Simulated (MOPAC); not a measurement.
# CH6BCl2N (SMILES C[B-]([NH3+])(Cl)Cl): AM1

What is the vertical ionisation energy of CH6BCl2N at AM1? 

The calculation is run with MOPAC 23.2.5.

**1. The structure to begin with**

CH6BCl2N has 11 atoms, charge 0, and is taken as a singlet. As SMILES, `C[B-]([NH3+])(Cl)Cl`. The shape was relaxed beforehand at AM1.

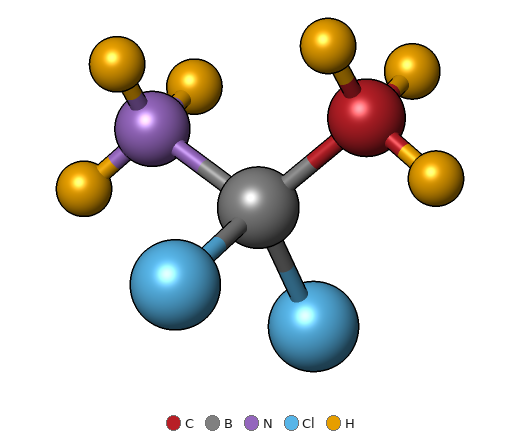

The structure, seen from a chosen angle (carbon red, boron grey, nitrogen purple, chlorine blue, hydrogen amber).

**2. Vibrational wavenumbers at AM1**

Contents of run.mop:

```
FORCE THERMO(298,398,100) AM1 AUX(PRECISION=9) THREADS=1
job CH6BCl2N

C     -1.183634 +1     0.246948 +1     0.567728 +1
B      0.032522 +1     0.383716 +1    -0.409629 +1
N      1.145836 +1    -0.712264 +1    -0.068678 +1
Cl    -0.425670 +1     0.081088 +1    -2.156257 +1
Cl     0.881404 +1     1.999086 +1    -0.260775 +1
H     -1.909704 +1     1.033695 +1     0.272789 +1
H     -0.852836 +1     0.412282 +1     1.613930 +1
H     -1.648706 +1    -0.754800 +1     0.460437 +1
H      1.915589 +1    -0.607772 +1    -0.714691 +1
H      1.450118 +1    -0.553186 +1     0.879983 +1
H      0.718383 +1    -1.621033 +1    -0.164859 +1
```

Run with:

```sh
$ mopac run.mop
```

run.out:

```text
MOPAC v23.2.5
AM1 CALCULATION RESULTS
[...]
           Empirical Formula: C H6 N B Cl2  =    11 atoms
      MOLECULAR POINT GROUP   :   Cs
[...]
 DIPOLE           X         Y         Z       TOTAL
 POINT-CHG.    -0.279     6.309    -0.000     6.315
 HYBRID         0.249     0.672     0.000     0.717
 SUM           -0.029     6.981    -0.000     6.981
          GRADIENT NORM =   0.04804
[...]
          ZERO POINT ENERGY      54.042 KCAL/MOL
[...]
 FREQUENCY            92.54         N  3 -- H  9         +33.1% (785.5%)      0.0%
[...]
 FREQUENCY           158.35         C  1 -- H  6         +32.8% (379.6%)      0.0%
[...]
 FREQUENCY          3173.77         C  1 -- H  6         +37.0% ( 58.7%)     97.5%
[...]
 FREQUENCY          3357.79         N  3 -- H  9         +69.2% ( 85.6%)     99.5%
[...]
 FREQUENCY          3366.25         N  3 -- H 11         +49.2% ( 72.2%)     97.4%
[...]
 FREQUENCY          3456.48         N  3 -- H 10         +35.5% ( 57.3%)     98.2%
[...]
   TEMP. (K)   PARTITION FUNCTION   H.O.F.    ENTHALPY  HEAT CAPACITY ENTROPY
                                   KCAL/MOL   CAL/MOLE    CAL/K/MOL  CAL/K/MOL
 298.00  VIB.     0.2191D+02                  2461.8856    16.6680    14.3960
         ROT.     0.2223D+06                   888.2803     2.9808    27.4466
         INT.     0.4871D+07                  3350.1659    19.6488    41.8427
         TRA.     0.1173D+28                  1480.4672     4.9680    40.1006
         TOT.                     -115.293    4830.6331    24.6168    81.9433
 298.00  VIB.     0.2191D+02                  2461.8856    16.6680    14.3960
         ROT.     0.2223D+06                   888.2803     2.9808    27.4466
[...]
           FORCE CONSTANT IN CARTESIAN COORDINATES (Millidynes/A)
    ATOM   CHEMICAL       X               Y               Z
   NUMBER   SYMBOL  FORCE CONSTANT  FORCE CONSTANT  FORCE CONSTANT
      1       C        9.105939        8.098516        8.159968
      2       B        8.215061        3.814797        4.598676
      3       N       10.035579        7.425802       10.538219
      4      Cl        0.886528        1.353187        2.819145
      5      Cl        0.885593        1.354050        2.819218
      6       H        0.997325        5.047742        0.657822
      7       H        1.197790        1.639459        3.870934
      8       H        1.196586        1.640555        3.871043
      9       H        6.416610        0.780480        0.965502
     10       H        1.568925        1.898167        4.698672
[...]
 * JOB ENDED NORMALLY *
[...]
```

It took 0.26 s on 1 thread of AMD EPYC 7R43 (Zen 3), shared host.

**3. The doublet cation: a single-point energy at AM1**

Contents of job.mop:

```
AM1 DISP UHF CHARGE=1 1SCF THREADS=1 AUX(PRECISION=6)
CH6BCl2N, AM1

C     -1.183634 1     0.246948 1     0.567728 1
B      0.032522 1     0.383716 1    -0.409629 1
N      1.145836 1    -0.712264 1    -0.068678 1
Cl    -0.425670 1     0.081088 1    -2.156257 1
Cl     0.881404 1     1.999086 1    -0.260775 1
H     -1.909704 1     1.033695 1     0.272789 1
H     -0.852836 1     0.412282 1     1.613930 1
H     -1.648706 1    -0.754800 1     0.460437 1
H      1.915589 1    -0.607772 1    -0.714691 1
H      1.450118 1    -0.553186 1     0.879983 1
H      0.718383 1    -1.621033 1    -0.164859 1
```

Run with:

```sh
$ mopac job.mop
```

job.out, shortened:

```text
MOPAC v23.2.5
AM1 CALCULATION RESULTS
[...]
           Empirical Formula: C H6 N B Cl2  =    11 atoms
      MOLECULAR POINT GROUP   :   Cs
[...]
     SCF FIELD WAS ACHIEVED
[...]
                              SUM =        121.47002 KCAL/MOL = FINAL HEAT OF FORMATION
          TOTAL ENERGY            =      -1228.71432 EV
          ELECTRONIC ENERGY       =      -3606.37437 EV
          CORE-CORE REPULSION     =       2377.66005 EV
          COSMO AREA              =        131.07 SQUARE ANGSTROMS
          COSMO VOLUME            =        125.40 CUBIC ANGSTROMS
          IONIZATION POTENTIAL    =         15.743168 EV
          ALPHA SOMO LUMO (EV)    =        -16.943 -5.164
          BETA  SOMO LUMO (EV)    =        -15.743-10.018
          NO. OF ALPHA ELECTRONS  =         16
          NO. OF BETA  ELECTRONS  =         15
          MOLECULAR WEIGHT        =        113.7811         POINT GROUP:  Cs
[...]
                             CARTESIAN COORDINATES
   1    C       -1.183634000     0.246948000     0.567728000
[...]
              NET ATOMIC CHARGES AND DIPOLE CONTRIBUTIONS
  ATOM NO.   TYPE          CHARGE      No. of ELECS.   s-Pop       p-Pop
    1          C          -0.204238        4.2042     1.25618     2.94806
    2          B           0.044908        2.9551     1.18156     1.77353
    3          N          -0.164283        5.1643     1.46362     3.70066
    4         Cl           0.068201        6.9318     1.98684     4.94496
    5         Cl           0.069642        6.9304     1.98684     4.94352
    6          H           0.156327        0.8437     0.84367
    7          H           0.143780        0.8562     0.85622
    8          H           0.143950        0.8560     0.85605
    9          H           0.251904        0.7481     0.74810
   10          H           0.244907        0.7551     0.75509
   11          H           0.244901        0.7551     0.75510
 DIPOLE           X         Y         Z       TOTAL
 POINT-CHG.     1.365    -4.560     3.687     6.020
 HYBRID         0.598    -0.416     0.009     0.728
 SUM            1.963    -4.975     3.696     6.501
[...]
                    (S**2)  =    0.767419
[...]
 * JOB ENDED NORMALLY *
[...]
```

Wall time 0.08 s (1 thread of AMD EPYC 7R43 (Zen 3), shared host).

**4. Outcome**

Level: AM1.

```
                                          quantity            value
                     run 2, AM1: heat of formation  -115.3 kcal/mol
            run 2, AM1: lowest harmonic wavenumber          93 cm⁻¹
           run 2, AM1: highest harmonic wavenumber        3456 cm⁻¹
                     run 2, AM1: zero-point energy     226.1 kJ/mol
                      doublet cation: total energy     -45.15442 Eh
              doublet cation: HOMO energy (α spin)        -16.94 eV
                 doublet cation: heat of formation   121.5 kcal/mol
                              doublet cation: ⟨S²⟩            0.767
vertical ionisation energy (to the doublet cation)        10.267 eV
```

**Reading.** The vertical ionisation energy comes to 10.27 eV (991 kJ/mol). All 27 modes are real, so the shape is a minimum at this level.
